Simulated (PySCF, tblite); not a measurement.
# C4H4: protonation, part 2 of 4

tblite 0.8.0 and PySCF 2.14.0. Atoms count from 0. Earlier steps stand in the parts before.

## (9) Optimising the geometry at PBE0-D3(BJ)/def2-SVP

This step treats C₄H₅+, `C=C=[C+]C`.

What the job is given:

```
{"job": {"xc": "PBE0", "basis": "def2-SVP", "d3": "d3bj", "grid": 1, "kind": "geom"}, "charge": 1, "multiplicity": 1}
C      1.944372    -0.102837     0.432578
C      0.587463     0.030400     0.157156
C     -0.625806     0.143851    -0.079877
C     -1.918446     0.277442    -0.338678
H      2.163276    -0.899714     1.145146
H      2.501540    -0.241040    -0.505487
H     -2.274073     1.000633    -1.063979
H     -2.657064    -0.332815     0.168800
H      2.329209     0.859503     0.804027
```

The log of the run:

```text
step   0  E = -154.73180007  max force = 0.013024
step   1  E = -154.73302436  max force = 0.001443
step   2  E = -154.73303270  max force = 0.000152
optimisation converged
```

Run time: 3.9 s. Hardware: 1 thread of Arm Neoverse V2, shared host.

The steps of the relaxation:

```
step  energy from step 0 (eV)  largest force component (eV/Å)
   0                   0.0000                          0.6697
   1                  -0.0333                          0.0742
   2                  -0.0335                          0.0078
```

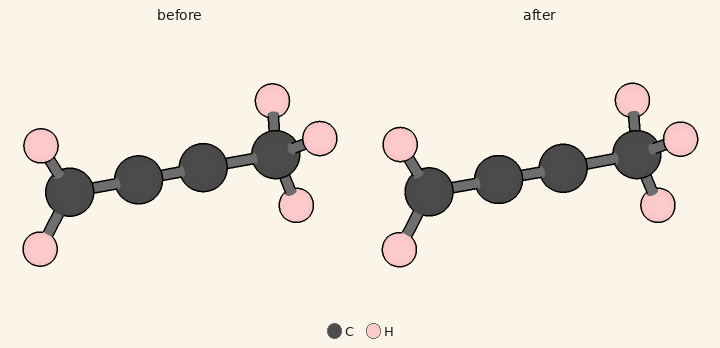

The geometry before (left) and after (right).

Close pairs (by a distance rule), those that changed most:

```
 bond  before (Å)  after (Å)  change (Å)
C0–C1       1.391      1.416      +0.025
C3–H7       1.084      1.100      +0.016
C3–H6       1.084      1.100      +0.015
C2–C3       1.325      1.339      +0.014
C0–H8       1.101      1.111      +0.010
C0–H5       1.100      1.109      +0.009
C0–H4       1.091      1.100      +0.009
C1–C2       1.241      1.245      +0.004
```

The end geometry stands in the next job.

```
                         at the end point                 value
  point group (found at 0.08 Å tolerance)                    C1
rotational constants (GHz, main isotopes)  99.984, 3.683, 3.631
```

## (10) Harmonic vibrations (C4H5+, C=C=[C+]C, multiplicity 1): PBE0-D3(BJ)/def2-SVP

What the job is given:

```
{"job": {"xc": "PBE0", "basis": "def2-SVP", "d3": "d3bj", "grid": 2, "kind": "hessian"}, "charge": 1, "multiplicity": 1}
C      1.964878    -0.116895     0.435631
C      0.582002     0.018009     0.163416
C     -0.631100     0.153178    -0.082232
C     -1.936436     0.292781    -0.343687
H      2.196245    -0.920968     1.149300
H      2.510372    -0.254859    -0.519656
H     -2.290005     1.025646    -1.083472
H     -2.684116    -0.323610     0.176582
H      2.331146     0.858858     0.819956
```

The log of the run:

```text
coarse grid: 7448 points
cycle   1  E = -154.6920189779  dE =  6.627e-01  |g| = 2.395e-01  |ddm| = 3.197e+00
cycle   2  E = -154.6875521716  dE =  4.467e-03  |g| = 2.822e-01  |ddm| = 6.283e-01
cycle   3  E = -154.7074059585  dE = -1.985e-02  |g| = 5.304e-02  |ddm| = 2.829e-01
cycle   4  E = -154.7076919883  dE = -2.860e-04  |g| = 4.429e-02  |ddm| = 7.491e-02
cycle   5  E = -154.7082205845  dE = -5.286e-04  |g| = 1.108e-02  |ddm| = 3.917e-02
cycle   6  E = -154.7082550890  dE = -3.450e-05  |g| = 1.844e-03  |ddm| = 1.100e-02
cycle   7  E = -154.7082560774  dE = -9.884e-07  |g| = 4.443e-04  |ddm| = 2.002e-03
final grid: 71696 points
cycle   8  E = -154.7330453064  dE = -1.274e-05  |g| = 4.630e-03  |ddm| = 1.765e-02
cycle   9  E = -154.7330465593  dE = -1.253e-06  |g| = 4.262e-03  |ddm| = 8.356e-03
cycle  10  E = -154.7330511672  dE = -4.608e-06  |g| = 5.161e-04  |ddm| = 3.780e-03
cycle  11  E = -154.7330512411  dE = -7.392e-08  |g| = 1.056e-04  |ddm| = 5.480e-04
cycle  12  E = -154.7330512430  dE = -1.931e-09  |g| = 5.901e-05  |ddm| = 1.212e-04
cycle  13  E = -154.7330512438  dE = -7.636e-10  |g| = 2.614e-05  |ddm| = 6.378e-05
cycle  14  E = -154.7330512440  dE = -2.078e-10  |g| = 7.187e-06  |ddm| = 2.723e-05
cycle  15  E = -154.7330512440  dE = -1.859e-11  |g| = 1.068e-06  |ddm| = 8.520e-06
converged SCF energy = -154.7330512440

mode    cm-1
  1     -87.9
  2     189.3
  3     211.4
  4     363.8
  5     475.5
  6     811.0
  7     940.6
  8     993.6
  9    1007.2
 10    1085.5
 11    1274.7
 12    1341.5
 13    1364.9
 14    1406.0
 15    1524.2
 16    2250.9
 17    3001.2
 18    3070.7
 19    3130.9
 20    3173.6
 21    3243.7
ZPE 185.110  H(298)-E 202.198  G(298)-E 113.775 kJ/mol  S 296.57 J/(mol K)
```

Run time: 45 s. Hardware: 1 thread of Arm Neoverse V2, shared host; peak memory 1.2 GiB.

Zero-point energy 185.11 kJ/mol (xTB gave 176.11). The log holds an imaginary mode, so this geometry is no minimum and the value is not that of one.

## (11) Geometry optimisation at PBE0-D3(BJ)/def2-SVP

This step treats C4H5+, `C=C=[C+]C`.

What the job is given:

```
{"job": {"xc": "PBE0", "basis": "def2-SVP", "d3": "d3bj", "grid": 1, "kind": "geom"}, "charge": 1, "multiplicity": 1}
C      1.965296    -0.119162     0.432131
C      0.583016     0.012244     0.155714
C     -0.631088     0.153606    -0.081846
C     -1.936733     0.295187    -0.340386
H      2.197505    -0.949957     1.115995
H      2.559178    -0.154804    -0.506097
H     -2.280605     0.928883    -1.183047
H     -2.694378    -0.220408     0.284952
H      2.268294     0.843240     0.920387
```

The log of the run:

```text
step   0  E = -154.73291428  max force = 0.004851
step   1  E = -154.73129209  max force = 0.021301
step   2  E = -154.73291076  max force = 0.004351
step   3  E = -154.73300564  max force = 0.002540
step   4  E = -154.73303334  max force = 0.000581
step   5  E = -154.73303587  max force = 0.000115
optimisation converged
```

It took 7.8 s on 1 thread of Arm Neoverse V2, shared host; peak memory 0.43 GiB.

The steps of the relaxation: (the energy doesn't fall at every step)

```
step  energy from step 0 (eV)  largest force component (eV/Å)
   0                   0.0000                          0.2494
   1                   0.0441                          1.0953
   2                   0.0001                          0.2237
   3                  -0.0025                          0.1306
   4                  -0.0032                          0.0299
   5                  -0.0033                          0.0059
```

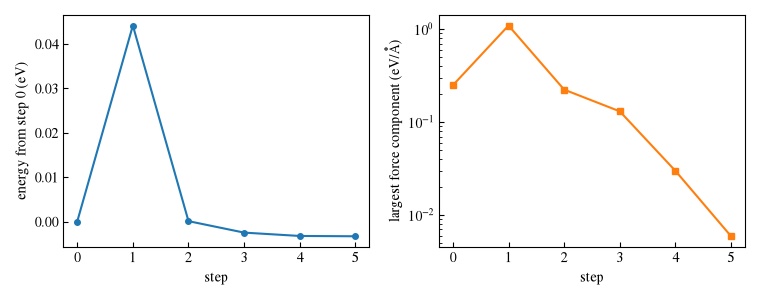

Energy and force, step by step.

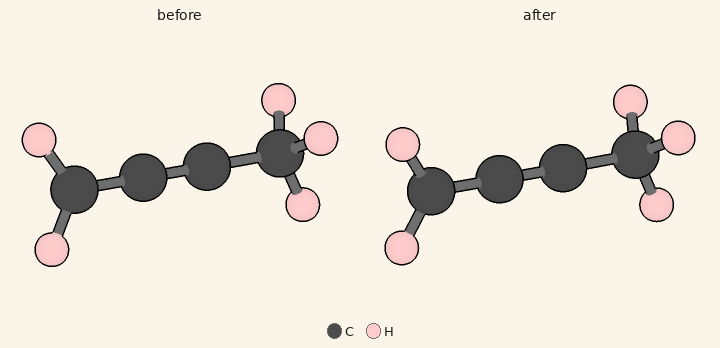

Before and after, at one scale.

Close pairs (by a distance rule), those that changed most:

```
 bond  before (Å)  after (Å)  change (Å)
C0–H8       1.121      1.110      -0.010
C3–H7       1.109      1.100      -0.010
C3–H6       1.109      1.100      -0.009
C0–H5       1.111      1.109      -0.002
C0–H4       1.101      1.100      -0.001
C0–C1       1.416      1.416      +0.000
C1–C2       1.245      1.245      -0.000
C2–C3       1.339      1.338      -0.000
```

The final coordinates are the input of the step that follows.

```
                         at the end point                 value
rotational constants (GHz, main isotopes)  99.999, 3.683, 3.631
```

## (12) Harmonic vibrations (C₄H₅+, C=C=[C+]C, multiplicity 1): PBE0-D3(BJ)/def2-SVP

What the job is given:

```
{"job": {"xc": "PBE0", "basis": "def2-SVP", "d3": "d3bj", "grid": 2, "kind": "hessian"}, "charge": 1, "multiplicity": 1}
C      1.964806    -0.128708     0.427399
C      0.580481     0.021027     0.169793
C     -0.633791     0.168507    -0.062366
C     -1.939421     0.321119    -0.314461
H      2.202015    -0.991329     1.066772
H      2.506220    -0.184325    -0.538750
H     -2.297074     1.124759    -0.974581
H     -2.683518    -0.354160     0.132624
H      2.330110     0.811972     0.890915
```

The log of the run:

```text
coarse grid: 7448 points
cycle   1  E = -154.6919298248  dE =  6.628e-01  |g| = 2.396e-01  |ddm| = 3.197e+00
cycle   2  E = -154.6874695846  dE =  4.460e-03  |g| = 2.822e-01  |ddm| = 6.284e-01
cycle   3  E = -154.7073277699  dE = -1.986e-02  |g| = 5.291e-02  |ddm| = 2.828e-01
cycle   4  E = -154.7076108388  dE = -2.831e-04  |g| = 4.423e-02  |ddm| = 7.477e-02
cycle   5  E = -154.7081381028  dE = -5.273e-04  |g| = 1.108e-02  |ddm| = 3.914e-02
cycle   6  E = -154.7081726404  dE = -3.454e-05  |g| = 1.843e-03  |ddm| = 1.100e-02
cycle   7  E = -154.7081736273  dE = -9.869e-07  |g| = 4.442e-04  |ddm| = 2.001e-03
final grid: 71696 points
cycle   8  E = -154.7330434632  dE = -1.287e-05  |g| = 4.618e-03  |ddm| = 1.924e-02
cycle   9  E = -154.7330447364  dE = -1.273e-06  |g| = 4.238e-03  |ddm| = 8.332e-03
cycle  10  E = -154.7330492925  dE = -4.556e-06  |g| = 5.040e-04  |ddm| = 3.760e-03
cycle  11  E = -154.7330493644  dE = -7.190e-08  |g| = 9.601e-05  |ddm| = 5.372e-04
cycle  12  E = -154.7330493664  dE = -1.998e-09  |g| = 3.316e-05  |ddm| = 1.042e-04
cycle  13  E = -154.7330493666  dE = -2.779e-10  |g| = 1.614e-05  |ddm| = 4.365e-05
cycle  14  E = -154.7330493667  dE = -7.520e-11  |g| = 6.249e-06  |ddm| = 1.625e-05
converged SCF energy = -154.7330493667

mode    cm-1
  1     -93.4
  2     189.2
  3     211.1
  4     363.6
  5     475.7
  6     810.9
  7     940.9
  8     993.3
  9    1007.0
 10    1085.7
 11    1274.5
 12    1341.6
 13    1365.5
 14    1405.5
 15    1524.2
 16    2251.2
 17    3002.2
 18    3070.9
 19    3130.8
 20    3174.3
 21    3243.5
ZPE 185.152  H(298)-E 202.214  G(298)-E 113.840 kJ/mol  S 296.41 J/(mol K)
```

Wall time 46 s (1 thread of Arm Neoverse V2, shared host); peak memory 1.2 GiB.

Zero-point energy 185.15 kJ/mol (xTB gave 176.11). The log holds an imaginary mode, so this geometry is no minimum and the value is not that of one.

## (13) Single point (C₄H₅+, C=C=[C+]C, multiplicity 1): PBE0-D3(BJ)/def2-TZVP

Geometry: PBE0-D3(BJ)/def2-SVP.

The job, as its differences from that of step 12:

```diff
@@ -1,2 +1,2 @@
-{"job": {"xc": "PBE0", "basis": "def2-SVP", "d3": "d3bj", "grid": 2, "kind": "hessian"}, "charge": 1, "multiplicity": 1}
+{"job": {"kind": "sp", "xc": "PBE0", "basis": "def2-TZVP", "d3": "d3bj", "grid": 2}, "charge": 1, "multiplicity": 1}
 C      1.964806    -0.128708     0.427399
```

The log of the run:

```text
coarse grid: 7448 points
cycle   1  E = -154.8931056430  dE =  6.822e-01  |g| = 2.560e-01  |ddm| = 2.655e+00
cycle   2  E = -154.8882005267  dE =  4.905e-03  |g| = 2.960e-01  |ddm| = 5.519e-01
cycle   3  E = -154.9086509370  dE = -2.045e-02  |g| = 6.320e-02  |ddm| = 2.092e-01
cycle   4  E = -154.9089442812  dE = -2.933e-04  |g| = 5.576e-02  |ddm| = 6.722e-02
cycle   5  E = -154.9097577098  dE = -8.134e-04  |g| = 1.179e-02  |ddm| = 3.658e-02
cycle   6  E = -154.9097943780  dE = -3.667e-05  |g| = 1.945e-03  |ddm| = 8.464e-03
cycle   7  E = -154.9097954573  dE = -1.079e-06  |g| = 3.572e-04  |ddm| = 1.705e-03
final grid: 71696 points
cycle   8  E = -154.9003583009  dE = -2.998e-05  |g| = 4.940e-03  |ddm| = 8.316e-02
cycle   9  E = -154.9003593879  dE = -1.087e-06  |g| = 4.476e-03  |ddm| = 8.694e-03
cycle  10  E = -154.9003640604  dE = -4.673e-06  |g| = 6.270e-04  |ddm| = 3.878e-03
cycle  11  E = -154.9003641461  dE = -8.565e-08  |g| = 2.716e-04  |ddm| = 5.875e-04
cycle  12  E = -154.9003641610  dE = -1.490e-08  |g| = 1.451e-04  |ddm| = 2.328e-04
cycle  13  E = -154.9003641668  dE = -5.821e-09  |g| = 2.865e-05  |ddm| = 9.460e-05
converged SCF energy = -154.9003641668
```

Run time: 2.7 s. Hardware: 1 thread of Arm Neoverse V2, shared host; peak memory 0.55 GiB.

## (14) Geometry optimisation with GFN2-xTB

This step treats C₄H₅+ (triplet).

What the job is given:

```
{"job": {"kind": "relax", "xc": "GFN2-xTB", "basis": "xTB"}, "charge": 1, "multiplicity": 3}
C      1.981000    -0.134800     0.422100
C      0.569800     0.029700     0.146800
C     -0.616300     0.160900    -0.059200
C     -1.941900     0.335700    -0.335100
H      2.198800    -0.995200     1.078100
H      2.495200    -0.186000    -0.547500
H     -2.296700     1.130600    -0.985600
H     -2.672100    -0.345100     0.137600
H      2.339100     0.805100     0.889700
```

The log of the run:

```text
step      E/eV     max force
  0    -284.71031    6.180
  1    -284.43426    8.687
  2    -284.94384    1.310
  3    -284.97319    0.700
  4    -284.99198    0.577
  5    -285.00942    0.281
  6    -285.01169    0.190
  7    -285.01438    0.098
  8    -285.01506    0.096
  9    -285.01557    0.079
 10    -285.01595    0.062
 11    -285.01643    0.073
 12    -285.01681    0.065
 13    -285.01705    0.054
 14    -285.01720    0.046
 15    -285.01734    0.046
 16    -285.01751    0.042
 17    -285.01764    0.036
 18    -285.01773    0.034
 19    -285.01778    0.026
 20    -285.01785    0.028
 21    -285.01793    0.028
 22    -285.01799    0.024
 23    -285.01803    0.025
 24    -285.01806    0.025
 25    -285.01810    0.025
 26    -285.01817    0.027
 27    -285.01826    0.027
 28    -285.01831    0.018
 29    -285.01834    0.015
 30    -285.01835    0.016
 31    -285.01837    0.015
 32    -285.01839    0.010
 33    -285.01840    0.004
 34    -284.98750    0.838
 35    -285.00814    0.395
 36    -285.01426    0.500
 37    -285.01675    0.320
 38    -285.01812    0.089
 39    -285.01841    0.059
 40    -285.01864    0.058
 41    -285.01883    0.043
 42    -285.01893    0.027
 43    -285.01898    0.016
 44    -285.01900    0.013
 45    -285.01901    0.014
 46    -285.01902    0.013
 47    -285.01903    0.007
```

Hardware: 1 thread of Arm Neoverse V2, shared host.

Step by step: (not every step is listed) (the energy doesn't fall at every step)

```
step  energy from step 0 (eV)  largest force (eV/Å)
   0                   0.0000                6.1801
   1                   0.2760                8.6873
   2                  -0.2335                1.3101
   3                  -0.2629                0.7004
   4                  -0.2817                0.5768
   5                  -0.2991                0.2810
   6                  -0.3014                0.1897
   7                  -0.3041                0.0977
   8                  -0.3048                0.0964
  11                  -0.3061                0.0726
  14                  -0.3069                0.0461
  17                  -0.3073                0.0361
  20                  -0.3075                0.0281
  23                  -0.3077                0.0245
  26                  -0.3079                0.0272
  29                  -0.3080                0.0153
  32                  -0.3081                0.0104
  35                  -0.2978                0.3952
  38                  -0.3078                0.0889
  41                  -0.3085                0.0426
  42                  -0.3086                0.0275
  43                  -0.3087                0.0157
  44                  -0.3087                0.0127
  45                  -0.3087                0.0144
  46                  -0.3087                0.0131
  47                  -0.3087                0.0073
```

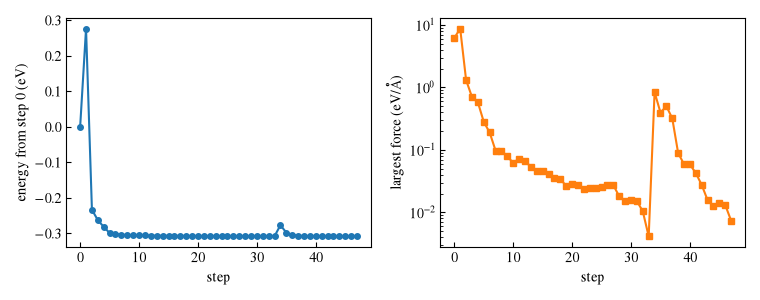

Energy and force, step by step.

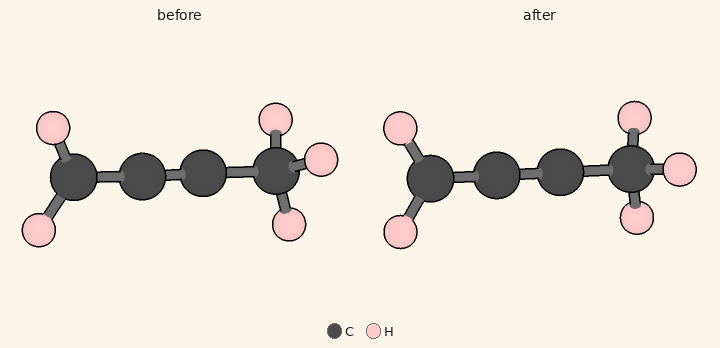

The geometry before (left) and after (right).

Distances of close pairs at the start and the end, largest changes first:

```
 bond  before (Å)  after (Å)  change (Å)
C2–C3       1.365      1.310      -0.055
C1–C2       1.211      1.265      +0.054
C0–C1       1.447      1.393      -0.054
C3–H7       1.105      1.085      -0.019
C0–H8       1.109      1.097      -0.013
C0–H5       1.099      1.102      +0.003
C3–H6       1.087      1.085      -0.001
C0–H4       1.104      1.103      -0.001
```

The end geometry stands in the next job.

## (15) Infrared spectrum with GFN2-xTB

What the job is given:

```
{"job": {"kind": "ir", "xc": "GFN2-xTB", "basis": "xTB"}, "charge": 1, "multiplicity": 3}
C      1.964355    -0.081359     0.404740
C      0.602205     0.048739     0.142206
C     -0.636028     0.186988    -0.079127
C     -1.918491     0.319246    -0.313942
H      2.167358    -1.054993     0.881001
H      2.539113    -0.118781    -0.534780
H     -2.318038     0.916544    -1.127161
H     -2.688018    -0.153167     0.288093
H      2.350749     0.720601     1.045080
```

The log of the run:

```text
mode    cm-1     km/mol
  1      53.7     15.64
  2     181.8     18.72
  3     195.1     16.79
  4     351.6      0.07
  5     374.3      1.06
  6     654.1    115.98
  7     732.1     53.83
  8     848.3     43.00
  9     853.3     19.80
 10     945.1     36.28
 11    1162.5    305.25
 12    1241.3    140.16
 13    1248.8     48.64
 14    1321.6     34.81
 15    1497.0    240.86
 16    2029.8     14.20
 17    2836.2     66.60
 18    2876.5    154.25
 19    2927.4     57.70
 20    2969.8    133.34
 21    2995.4    281.26
ZPE 169.245  H(298)-E 187.436  G(298)-E 94.495 kJ/mol  S 311.72 J/(mol K)
```

The strongest bands and the atoms that carry them (share of the mass-weighted mode):

```
cm⁻¹  km/mol                               atoms
 654   116.0           H6 39 %, H7 39 %, C3 22 %
1162   305.2                    H7 42 %, H6 42 %
1241   140.2                    H4 43 %, H5 42 %
1497   240.9  C3 31 %, C1 30 %, C2 19 %, C0 17 %
2836    66.6                    H4 55 %, H5 37 %
2876   154.2                    H5 56 %, H4 38 %
2970   133.3                    H7 46 %, H6 45 %
2995   281.3                    H6 48 %, H7 47 %
```

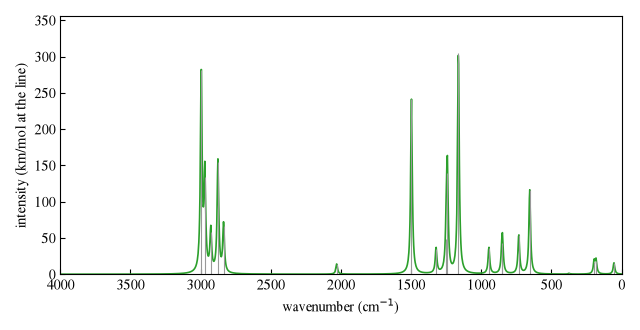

The infrared spectrum from these modes, unscaled. Lines are broadened to a width of 14 cm⁻¹ (Lorentzian).

[end of part 2 of 4]
